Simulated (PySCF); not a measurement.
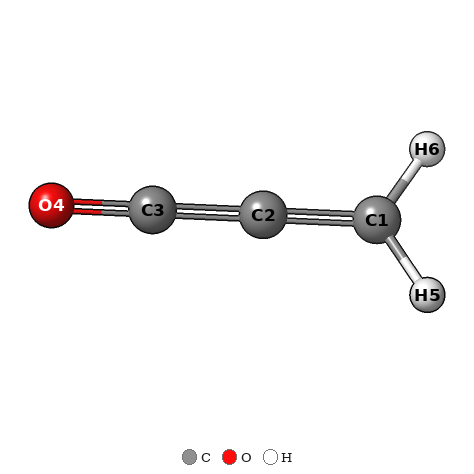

Computed geometry: PBE0-D3(BJ)/def2-SVP optimisation. No frequency run is at hand to confirm it as a minimum. Properties computed with B3LYP/pcJ-1 indirect spin-spin coupling, non-relativistic, gas phase (PySCF 2.14.0). Isotopes: 13C, 1H, 17O.

Give the spin–spin coupling constants of these pairs, with the number of bonds between them: C1/C2, C1/H6, C2/H5, C3/H6.

```
  pair  bonds apart  J (Hz)
C1, C2            1   137.5
C1, H6            1   182.1
C2, H5            2    −2.2
C3, H6            3     6.3
```

Timing: the B3LYP/pcJ-1 indirect spin-spin coupling run behind this (6 atoms in its input) took 6.3 s of wall time on one thread (processor not recorded).
